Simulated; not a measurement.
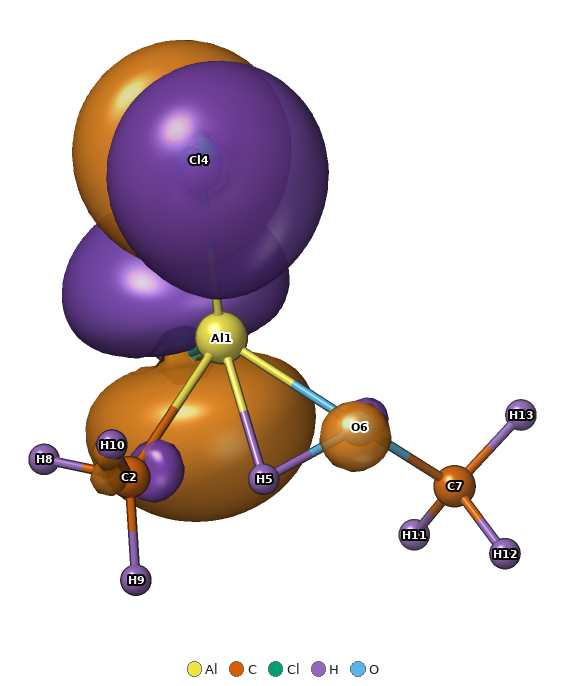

*C₂H₇AlCl₂O. The HOMO−1 at ±0.08 Å⁻³ᐟ² (orange and purple are the two phases), seen at a tilt.*

A transition-state structure; geometry: PBE0-D4/def2-TZVP.

Method: RKS PBE0-D4/def2-TZVPP.

Input

```
crystal:
  periodic: [false, false, false]
  atoms:
    - {symbol: Al, position_ang: [-1.152951, -0.044605, 0.433155]}
    - {symbol: C, position_ang: [0.339039, -1.307429, 1.184522]}
    - {symbol: Cl, position_ang: [-2.187939, -0.895696, -1.191302]}
    - {symbol: Cl, position_ang: [-2.288897, 0.791562, 1.979695]}
    - {symbol: H, position_ang: [0.627563, -0.141961, 0.373548]}
    - {symbol: O, position_ang: [0.274909, 0.908400, -0.139205]}
    - {symbol: C, position_ang: [0.669480, 1.323417, -1.436884]}
    - {symbol: H, position_ang: [-0.379649, -2.137362, 1.138003]}
    - {symbol: H, position_ang: [1.242472, -1.736338, 0.737850]}
    - {symbol: H, position_ang: [0.540555, -1.088704, 2.233413]}
    - {symbol: H, position_ang: [0.513491, 0.530448, -2.172954]}
    - {symbol: H, position_ang: [1.723636, 1.604107, -1.414524]}
    - {symbol: H, position_ang: [0.078091, 2.194163, -1.725217]}
basis:
  gaussian: {orbitals: def2-TZVPP}
hamiltonian: {xc: pbe0, dispersion: d4}
output: {orbitals: {seedname: orbitals}}
```

Command:

```sh
dft run in.yaml --threads 4 --pin off --events-out ev --progress --plain --max-ram 46080MiB --backend cuda --devices 0, --max-vram 37GiB
```

> What is the character of this orbital?

It lies mainly on Cl3 (about 50 %) and Cl4 (about 45 %); largely a combination of lone pairs on Cl3 and Cl4. Its energy is −8.75 eV.

Time and hardware: the PBE0-D4/def2-TZVPP run behind this (13 atoms in its input) took 2.8 s of wall time on one NVIDIA H100 GPU, with 4 threads of AMD EPYC 7R13. The host and GPU were shared, and the program was a development build.
